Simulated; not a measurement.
# GaAs/InP: short-period superlattices, part 5 of 7

Aim: gap, minibands and decay constants of GaAs/InP superlattices of several periods. The crystals are GaAs zinc blende(001) and InP zinc blende(001), on a common net of side 4.066 Å (+0.0 % and -3.5 % against typed lattice constants near PBE's). Layer spacings come from each crystal relaxed along the normal on that net, and the joins take bond lengths estimated from both crystals. The stacks are then relaxed. The first steps treat the bulk crystals alone. r2SCAN has lattice constants of its own, so the true strain differs.

r2SCAN DFT, plane waves, PAW files (the session's first sound run).

So far. Step 13 (Band edges of the superlattice, atomic layers of each …): Between step 7 and this run (12 atoms and atomic layers of each crystal 6×6) the value for the gap on the k-mesh moves from 0.803 eV to 0.847 eV. Step 14 (Minibands and complex bands along the stacking, atomic …): At the listed wavevectors the last open channel is at -0.05 eV and the next at +0.85 eV on the grid.

## 15. Relaxing the interfaces, stack GaAs 8 / InP 8, atomic layers of each crystal 8×8

This step: r2SCAN DFT, plane waves, PAW files.

System of this step: GaAs (8) / InP (8). The cell holds 16 atoms: 4 As, 4 Ga, 4 P and 4 In. Cell: a = 4.066 Å, b = 4.066 Å, c = 23.288 Å, α = 90.0°, β = 90.0°, γ = 90.0°. Regions: 0: GaAs, 8 atoms (4 As and 4 Ga); 1: InP, 8 atoms (4 P and 4 In). The structure's axis is c.

The stack is relaxed at a fixed cell, since the spacings at the joins were only estimated. The total length stays as laid.

Contents of input.yaml:

```yaml
crystal:
  lattice:
    - [4.0658639918, 0.0, 0.0]
    - [0.0, 4.0658639918, 0.0]
    - [0.0, 0.0, 23.2882533087]
  atoms:
    - { symbol: As, position: [0.5, 0.0, 0.0] }
    - { symbol: Ga, position: [0.5, 0.5, 0.0600033386] }
    - { symbol: As, position: [0.0, 0.5, 0.1200066772] }
    - { symbol: Ga, position: [0.0, 0.0, 0.1800100158] }
    - { symbol: As, position: [0.5, 0.0, 0.2400133544] }
    - { symbol: Ga, position: [0.5, 0.5, 0.3000166931] }
    - { symbol: As, position: [0.0, 0.5, 0.3600200317] }
    - { symbol: Ga, position: [0.0, 0.0, 0.4200233703] }
    - { symbol: P, position: [0.5, 0.0, 0.4699535714] }
    - { symbol: In, position: [0.5, 0.5, 0.5351325138] }
    - { symbol: P, position: [0.0, 0.5, 0.6003114563] }
    - { symbol: In, position: [0.0, 0.0, 0.6654903988] }
    - { symbol: P, position: [0.5, 0.0, 0.7306693413] }
    - { symbol: In, position: [0.5, 0.5, 0.7958482838] }
    - { symbol: P, position: [0.0, 0.5, 0.8610272263] }
    - { symbol: In, position: [0.0, 0.0, 0.9262061688] }
kpoints:
  mp_grid: { grid: [6, 6, 2] }
scf:
  occupations: { method: fixed }
  max_iter: 120
hamiltonian:
  xc: r2scan
output:
  eigenvalues: false
  forces: true
relax:
  f_tol: 0.02
  max_steps: 40
```

Command:

```sh
> dft run input.yaml --threads 8 --pin off --max-ram 20480MiB --backend cpu --events-out ev --progress --plain --runs-dir out
```

Numbers of over 12 decimals in the logs are rounded to 6 here.

Log:

```text
[...]
Crystal: 16 atoms, lattice volume = 384.984 Å³
Basis set: ecut = 500 eV, 9877 PW (Γ), exchange–correlation on 120×120×720 points (64 copies of the dense FFT grid, shifted against one another)
Bands: 111, of which v1, the nominal top of the filled ones, is band 92 counted from 1 (91 counted from 0)
Symmetry: 4 space group operations
[...]
k-points: 32 of 72
[...]
- { symbol: As, position: [0.0, 0.5, 0.357182] }
    - { symbol: Ga, position: [0.0, 0.0, 0.417095] }
    - { symbol: P, position: [0.5, 0.0, 0.472296] }
    - { symbol: In, position: [0.5, 0.5, 0.537926] }
    - { symbol: P, position: [0.0, 0.5, 0.602955] }
    - { symbol: In, position: [0.0, 0.0, 0.668033] }
    - { symbol: P, position: [0.5, 0.0, 0.733136] }
    - { symbol: In, position: [0.5, 0.5, 0.798210] }
    - { symbol: P, position: [0.0, 0.5, 0.863389] }
    - { symbol: In, position: [0.0, 0.0, 0.928442] }
[...]
[key lines of the parts left out:]
SCF converged after 2 iterations
Free energy (F): -60109.812295 eV
Fermi energy:    7.388955 eV
```

Wall time 1.9 min (8 threads of Arm Neoverse V2, shared host); peak memory 3.3 GiB; 15 min of CPU time.

Relaxation path:

```csv
step,energy less that of the first step (eV),largest force component (eV/Å)
1,0.0000,0.7789
2,-0.0298,0.8145
3,-0.0797,0.1308
4,-0.0809,0.0432
5,-0.0811,0.0025
```

Forces are held to the 4 operations that the run works with; a distortion that breaks them can't arise in this run.

The atoms that moved most (Å):

```csv
atom,dx,dy,dz,length
Ga8,0.000,0.000,-0.068,0.068
As7,0.000,0.000,-0.066,0.066
In10,0.000,0.000,0.065,0.065
P11,0.000,0.000,0.062,0.062
Ga6,0.000,0.000,-0.061,0.061
As5,0.000,0.000,-0.059,0.059
In12,0.000,0.000,0.059,0.059
P13,0.000,0.000,0.057,0.057
```

The largest force component on a free atom ends at 0.0025 eV/Å.

## 16. Band edges of the superlattice, atomic layers of each crystal 8×8, k-mesh 6×6×2

Another period, with its own band edges.

Contents of input.yaml:

```yaml
crystal:
  lattice:
    - [4.0658639918, 0.0, 0.0]
    - [0.0, 4.0658639918, 0.0]
    - [0.0, 0.0, 23.2882533087]
  atoms:
    - { symbol: As, position: [0.5, 0.0, -0.0016544813] }
    - { symbol: Ga, position: [0.5, 0.5, 0.0576436727] }
    - { symbol: As, position: [0.0, 0.5, 0.1176646665] }
    - { symbol: Ga, position: [0.0, 0.0, 0.1775556729] }
    - { symbol: As, position: [0.5, 0.0, 0.2374704859] }
    - { symbol: Ga, position: [0.5, 0.5, 0.2973886378] }
    - { symbol: As, position: [0.0, 0.5, 0.357182362] }
    - { symbol: Ga, position: [0.0, 0.0, 0.4170954659] }
    - { symbol: P, position: [0.5, 0.0, 0.4722964277] }
    - { symbol: In, position: [0.5, 0.5, 0.5379258019] }
    - { symbol: P, position: [0.0, 0.5, 0.6029545116] }
    - { symbol: In, position: [0.0, 0.0, 0.6680326026] }
    - { symbol: P, position: [0.5, 0.0, 0.7331360351] }
    - { symbol: In, position: [0.5, 0.5, 0.7982103182] }
    - { symbol: P, position: [0.0, 0.5, 0.8633886613] }
    - { symbol: In, position: [0.0, 0.0, 0.928441601] }
kpoints:
  mp_grid: { grid: [6, 6, 2] }
  band_path: { path: [VBM, CBM], npoints: 24 }
scf:
  occupations: { method: fixed }
  max_iter: 120
hamiltonian:
  xc: r2scan
output:
  eigenvalues: true
  write_potential: true
  write_density: true
  volumetric_format: npy
```

Log:

```text
[...]
Crystal: 16 atoms, lattice volume = 384.984 Å³
Basis set: ecut = 500 eV, 9877 PW (Γ), exchange–correlation on 120×120×720 points (64 copies of the dense FFT grid, shifted against one another)
Bands: 111, of which v1, the nominal top of the filled ones, is band 92 counted from 1 (91 counted from 0)
Symmetry: 4 space group operations
[...]
k-points: 32 of 72
[...]
--- Band table (eV; the first three rows and the last of 32) ---
  k-point 0: bands = [... 88 lower, 6.7020, 7.1916, 7.2945, 7.3889, 8.2363, 8.9827, 9.0880, 9.3342, ... 15 higher]
  k-point 1: bands = [... 88 lower, 6.9598, 7.0259, 7.1929, 7.3357, 8.7361, 8.9539, 9.0617, 9.0975, ... 15 higher]
  k-point 2: bands = [... 88 lower, 6.7052, 6.7736, 6.8915, 7.3022, 9.1708, 9.4163, 9.4639, 9.4930, ... 15 higher]
  k-point 31: bands = [... 88 lower, 4.6011, 4.6350, 4.6448, 4.6462, 9.2787, 9.3356, 9.4656, 9.5041, ... 15 higher]
[key lines of the parts left out:]
SCF converged after 9 iterations
Free energy (F): -60109.812295 eV
Fermi energy:    7.388909 eV
```

Elapsed: 3.4 min, on 8 threads; peak memory 4.5 GiB.

Levels at VBM (eV): -6.59, -5.69, -5.68, -3.91, -3.90, -2.85, -2.76, -2.50, -2.45, -2.31, -2.28, -1.89, -1.88, -1.73, -1.70, -1.65, -1.62, -0.72, -0.71, -0.70, -0.69, -0.20, -0.09, 0.00, 0.85, 1.59, 1.70, 1.95, 1.99, 2.33, 2.35, 2.45, 2.72, 2.80, 2.89, 3.31, 3.46, 3.55, 3.65, 4.09.

The searched edges give 0.847 eV, as on the mesh.

Between step 7 and this run (16 atoms and atomic layers of each crystal 8×8) the value for the gap on the k-mesh moves from 0.803 eV to 0.847 eV.

## 17. Minibands and complex bands along the stacking, atomic layers of each crystal 8×8, k-mesh 6×6×2

This step: r2SCAN DFT, plane waves, PAW files; complex bands by layer matching along the plane's normal.

The whole cell is now the period, so open channels are minibands and Im kz is the decay through the stack.

input.yaml, as its differences from that of step 16:

```diff
@@ -24,3 +24,2 @@
   mp_grid: { grid: [6, 6, 2] }
-  band_path: { path: [VBM, CBM], npoints: 24 }
 scf:
@@ -32,4 +31,6 @@
   eigenvalues: true
-  write_potential: true
-  write_density: true
-  volumetric_format: npy
+  transmission:
+    leads: [[0, 0]]
+    kpoints: [[0.0, 0.0], [0.5, 0.0]]
+    e_range: [-1.5, 2.35]
+    de: 0.05
```

Log:

```text
[...]
Crystal: 16 atoms, lattice volume = 384.984 Å³
Basis set: ecut = 500 eV, 9877 PW (Γ), exchange–correlation on 120×120×720 points (64 copies of the dense FFT grid, shifted against one another)
Bands: 111, of which v1, the nominal top of the filled ones, is band 92 counted from 1 (91 counted from 0)
Symmetry: 4 space group operations
[...]
k-points: 32 of 72
[...]
k-point 2: bands = [... 88 lower, 6.7052, 6.7736, 6.8915, 7.3022, 9.1708, 9.4163, 9.4639, 9.4930, ... 15 higher]
  k-point 31: bands = [... 88 lower, 4.6011, 4.6350, 4.6448, 4.6462, 9.2787, 9.3356, 9.4656, 9.5041, ... 15 higher]
--- Transmission ---
  basis      : 177 plane waves across, 32 finite elements along
  points     : 2, as listed
[...]
channels       : 0.000000e0 a spin
[...]
slowest decay  : 0.0663 /Å at (0.0000, 0.0000)
[key lines of the parts left out:]
SCF converged after 9 iterations
Free energy (F): -60109.812295 eV
Fermi energy:    7.388909 eV
```

Run time: 56 s. Hardware: 8 threads; peak memory 3.5 GiB.

Lower lead, k parallel (0, 0); values up to 0.7739 1/Å, a degenerate pair printed once or twice; energies at which all values exceed this have no row. Table of Im kz of the slowest decaying states by energy, zero at the highest filled level on the SCF mesh:

```csv
energy (eV),decay 1 (Å⁻¹),decay 2 (Å⁻¹),decay 3 (Å⁻¹),decay 4 (Å⁻¹)
-1.5000,-,-,-,-
-1.2500,0.00909,0.0348,-,-
-1.0000,-,-,-,-
-0.7500,-,-,-,-
-0.5000,0.738,0.772,-,-
-0.2500,0.0338,0.0744,0.696,0.732
0.0000,0.00403,0.0523,0.0994,0.652
0.2500,0.0662,0.166,0.178,0.605
0.5000,0.0633,0.215,0.221,0.554
0.7500,0.0393,0.246,0.250,0.498
1.0000,0.267,0.270,0.435,0.476
1.2500,0.281,0.283,0.358,0.400
1.5000,0.0216,0.256,0.284,0.289
1.7500,0.110,0.229,0.293,0.295
2.0000,0.0658,0.292,0.294,-
2.2500,0.166,0.288,0.289,-
```

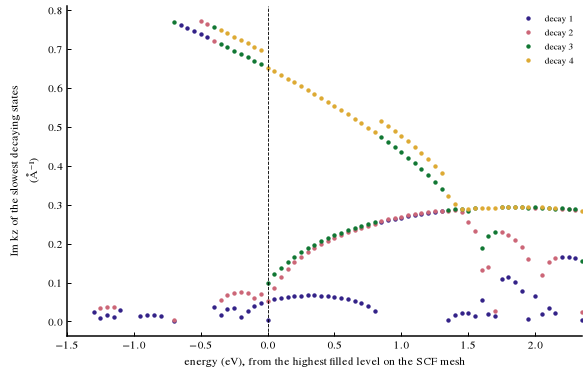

Im kz of the slowest decaying states, plotted against energy.

At the listed wavevectors the last open channel is at -0.05 eV and the next at +0.85 eV on the grid. At +0.40 eV, the grid energy nearest the filling level (the middle of the gap on the SCF mesh), the slowest state at the listed wavevectors decays with κ = 0.0663 Å⁻¹, its amplitude falling by e over 15 Å.

## 18. Relaxation, stack GaAs 10 / InP 10, atomic layers of each crystal 10×10

This step: r2SCAN DFT, plane waves, PAW files.

System of this step: GaAs (10) / InP (10). The cell holds 20 atoms: 5 As, 5 Ga, 5 P and 5 In. Cell: a = 4.066 Å, b = 4.066 Å, c = 29.119 Å, α = 90.0°, β = 90.0°, γ = 90.0°. Regions: 0: GaAs, 10 atoms (5 As and 5 Ga); 1: InP, 10 atoms (5 P and 5 In). The structure's axis is c.

The stack is relaxed at a fixed cell, since the spacings at the joins were only estimated. The total length stays as laid.

Contents of input.yaml:

```yaml
crystal:
  lattice:
    - [4.0658639918, 0.0, 0.0]
    - [0.0, 4.0658639918, 0.0]
    - [0.0, 0.0, 29.1188066528]
  atoms:
    - { symbol: As, position: [0.5, 0.0, 0.0] }
    - { symbol: Ga, position: [0.5, 0.5, 0.047988675] }
    - { symbol: As, position: [0.0, 0.5, 0.09597735] }
    - { symbol: Ga, position: [0.0, 0.0, 0.143966025] }
    - { symbol: As, position: [0.5, 0.0, 0.1919547] }
    - { symbol: Ga, position: [0.5, 0.5, 0.239943375] }
    - { symbol: As, position: [0.0, 0.5, 0.28793205] }
    - { symbol: Ga, position: [0.0, 0.0, 0.335920725] }
    - { symbol: As, position: [0.5, 0.0, 0.3839094] }
    - { symbol: Ga, position: [0.5, 0.5, 0.431898075] }
    - { symbol: P, position: [0.0, 0.5, 0.4718305896] }
    - { symbol: In, position: [0.0, 0.0, 0.5239585405] }
    - { symbol: P, position: [0.5, 0.0, 0.5760864914] }
    - { symbol: In, position: [0.5, 0.5, 0.6282144422] }
    - { symbol: P, position: [0.0, 0.5, 0.6803423931] }
    - { symbol: In, position: [0.0, 0.0, 0.732470344] }
    - { symbol: P, position: [0.5, 0.0, 0.7845982949] }
    - { symbol: In, position: [0.5, 0.5, 0.8367262458] }
    - { symbol: P, position: [0.0, 0.5, 0.8888541967] }
    - { symbol: In, position: [0.0, 0.0, 0.9409821476] }
kpoints:
  mp_grid: { grid: [6, 6, 2] }
scf:
  occupations: { method: fixed }
  max_iter: 120
hamiltonian:
  xc: r2scan
output:
  eigenvalues: false
  forces: true
relax:
  f_tol: 0.02
  max_steps: 40
```

Log:

```text
[...]
Crystal: 20 atoms, lattice volume = 481.370 Å³
Basis set: ecut = 500 eV, 12355 PW (Γ), exchange–correlation on 120×120×864 points (64 copies of the dense FFT grid, shifted against one another)
Bands: 138, of which v1, the nominal top of the filled ones, is band 115 counted from 1 (114 counted from 0)
Symmetry: 4 space group operations
[...]
k-points: 32 of 72
[...]
- { symbol: P, position: [0.0, 0.5, 0.473710] }
    - { symbol: In, position: [0.0, 0.0, 0.526220] }
    - { symbol: P, position: [0.5, 0.0, 0.578237] }
    - { symbol: In, position: [0.5, 0.5, 0.630302] }
    - { symbol: P, position: [0.0, 0.5, 0.682378] }
    - { symbol: In, position: [0.0, 0.0, 0.734440] }
    - { symbol: P, position: [0.5, 0.0, 0.786522] }
    - { symbol: In, position: [0.5, 0.5, 0.838580] }
    - { symbol: P, position: [0.0, 0.5, 0.890719] }
    - { symbol: In, position: [0.0, 0.0, 0.942763] }
[...]
[key lines of the parts left out:]
SCF converged after 2 iterations
Free energy (F): -75137.270508 eV
Fermi energy:    7.386861 eV
```

Elapsed: 3 min, on 8 threads; peak memory 4.7 GiB.

The largest force component on a free atom ends at 0.0024 eV/Å.

## 19. Band edges of the superlattice, atomic layers of each crystal 10×10, k-mesh 6×6×2

Another period, with its own band edges.

Contents of input.yaml:

```yaml
crystal:
  lattice:
    - [4.0658639918, 0.0, 0.0]
    - [0.0, 4.0658639918, 0.0]
    - [0.0, 0.0, 29.1188066528]
  atoms:
    - { symbol: As, position: [0.5, 0.0, -0.0013152959] }
    - { symbol: Ga, position: [0.5, 0.5, 0.0461290982] }
    - { symbol: As, position: [0.0, 0.5, 0.0941433821] }
    - { symbol: Ga, position: [0.0, 0.0, 0.1420549171] }
    - { symbol: As, position: [0.5, 0.0, 0.189998517] }
    - { symbol: Ga, position: [0.5, 0.5, 0.2379089657] }
    - { symbol: As, position: [0.0, 0.5, 0.2858332053] }
    - { symbol: Ga, position: [0.0, 0.0, 0.3337739381] }
    - { symbol: As, position: [0.5, 0.0, 0.3816081593] }
    - { symbol: Ga, position: [0.5, 0.5, 0.4295489814] }
    - { symbol: P, position: [0.0, 0.5, 0.4737103937] }
    - { symbol: In, position: [0.0, 0.0, 0.5262197215] }
    - { symbol: P, position: [0.5, 0.0, 0.5782368253] }
    - { symbol: In, position: [0.5, 0.5, 0.6303020414] }
    - { symbol: P, position: [0.0, 0.5, 0.6823782433] }
    - { symbol: In, position: [0.0, 0.0, 0.7344397788] }
    - { symbol: P, position: [0.5, 0.0, 0.7865219237] }
    - { symbol: In, position: [0.5, 0.5, 0.8385796346] }
    - { symbol: P, position: [0.0, 0.5, 0.8907185085] }
    - { symbol: In, position: [0.0, 0.0, 0.9427631216] }
kpoints:
  mp_grid: { grid: [6, 6, 2] }
  band_path: { path: [VBM, CBM], npoints: 24 }
scf:
  occupations: { method: fixed }
  max_iter: 120
hamiltonian:
  xc: r2scan
output:
  eigenvalues: true
  write_potential: true
  write_density: true
  volumetric_format: npy
```

Log:

```text
[...]
Crystal: 20 atoms, lattice volume = 481.370 Å³
Basis set: ecut = 500 eV, 12355 PW (Γ), exchange–correlation on 120×120×864 points (64 copies of the dense FFT grid, shifted against one another)
Bands: 138, of which v1, the nominal top of the filled ones, is band 115 counted from 1 (114 counted from 0)
Symmetry: 4 space group operations
[...]
k-points: 32 of 72
[...]
--- Band table (eV; the first three rows and the last of 32) ---
  k-point 0: bands = [... 111 lower, 6.8719, 7.1966, 7.2926, 7.3868, 8.2358, 8.9503, 9.0352, 9.2611, ... 19 higher]
  k-point 1: bands = [... 111 lower, 7.0469, 7.0953, 7.2357, 7.3622, 8.6069, 8.7852, 8.9789, 9.0413, ... 19 higher]
  k-point 2: bands = [... 111 lower, 6.8483, 6.8744, 6.9670, 7.2998, 9.1475, 9.3363, 9.3439, 9.4593, ... 19 higher]
  k-point 31: bands = [... 111 lower, 4.6232, 4.6278, 4.6692, 4.6926, 9.1909, 9.2637, 9.3075, 9.4146, ... 19 higher]
[key lines of the parts left out:]
SCF converged after 9 iterations
Free energy (F): -75137.270508 eV
Fermi energy:    7.386832 eV
```

It took 6.9 min on 8 threads; peak memory 6.4 GiB.

The searched edges give 0.849 eV, as on the mesh.

Between step 7 and this run (20 atoms and atomic layers of each crystal 10×10) the value for the gap on the k-mesh moves from 0.803 eV to 0.849 eV.

## 20. Minibands and complex bands along the stacking, atomic layers of each crystal 10×10, k-mesh 6×6×2

This step: r2SCAN DFT, plane waves, PAW files; complex bands by layer matching along the plane's normal.

The whole cell is now the period, so open channels are minibands and Im kz is the decay through the stack.

input.yaml, as its differences from that of step 19:

```diff
@@ -28,3 +28,2 @@
   mp_grid: { grid: [6, 6, 2] }
-  band_path: { path: [VBM, CBM], npoints: 24 }
 scf:
@@ -36,4 +35,6 @@
   eigenvalues: true
-  write_potential: true
-  write_density: true
-  volumetric_format: npy
+  transmission:
+    leads: [[0, 0]]
+    kpoints: [[0.0, 0.0], [0.5, 0.0]]
+    e_range: [-1.5, 2.35]
+    de: 0.05
```

Log:

```text
[...]
Crystal: 20 atoms, lattice volume = 481.370 Å³
Basis set: ecut = 500 eV, 12355 PW (Γ), exchange–correlation on 120×120×864 points (64 copies of the dense FFT grid, shifted against one another)
Bands: 138, of which v1, the nominal top of the filled ones, is band 115 counted from 1 (114 counted from 0)
Symmetry: 4 space group operations
[...]
k-points: 32 of 72
[...]
k-point 2: bands = [... 111 lower, 6.8483, 6.8744, 6.9670, 7.2998, 9.1475, 9.3363, 9.3439, 9.4593, ... 19 higher]
  k-point 31: bands = [... 111 lower, 4.6232, 4.6278, 4.6692, 4.6926, 9.1909, 9.2637, 9.3075, 9.4146, ... 19 higher]
--- Transmission ---
  basis      : 177 plane waves across, 40 finite elements along
  points     : 2, as listed
[...]
channels       : 0.000000e0 a spin
[...]
slowest decay  : 0.0662 /Å at (0.0000, 0.0000)
[key lines of the parts left out:]
SCF converged after 9 iterations
Free energy (F): -75137.270508 eV
Fermi energy:    7.386832 eV
```

Elapsed: 84 s, on 8 threads; peak memory 5 GiB; 11 min of CPU time.

Lower lead, k parallel (0, 0); values up to 0.6189 1/Å, a degenerate pair printed once or twice; energies at which all values exceed this have no row. Table of Im kz of the slowest decaying states by energy, zero at the highest filled level on the SCF mesh:

```csv
energy (eV),decay 1 (Å⁻¹),decay 2 (Å⁻¹),decay 3 (Å⁻¹),decay 4 (Å⁻¹)
-1.500,-,-,-,-
-1.000,0.0118,-,-,-
-0.500,-,-,-,-
0.000,0.00462,0.0517,0.101,-
0.500,0.0632,0.216,0.221,0.574
1.000,0.268,0.270,0.456,-
1.500,0.269,0.290,0.291,-
2.000,0.0697,0.145,0.293,0.294
```

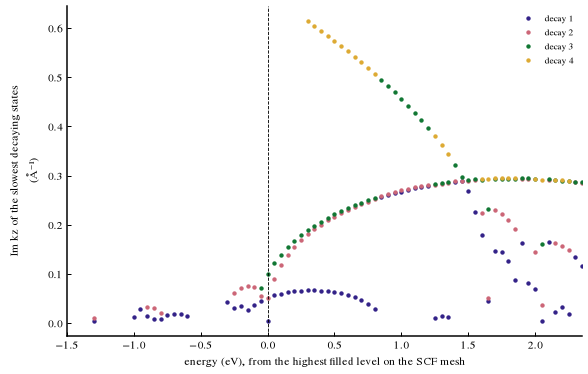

Im kz of the slowest decaying states against energy.

At the listed wavevectors the last open channel is at -0.10 eV and the next at +0.85 eV on the grid. At +0.40 eV, the grid energy nearest the filling level (the middle of the gap on the SCF mesh), the slowest state at the listed wavevectors decays with κ = 0.0662 Å⁻¹, its amplitude falling by e over 15 Å.

(Continued in part 6 of 7.)

[Logs are printed without paths, hosts, clocks, repeated set-up lines and the standing remarks that a program may print on its own settings, such as how far it seeks lower states.]

[Hosts, paths, dates, database ids (printed as entryN), source tags and the programs' standing remarks are cut or masked in the printed files.]
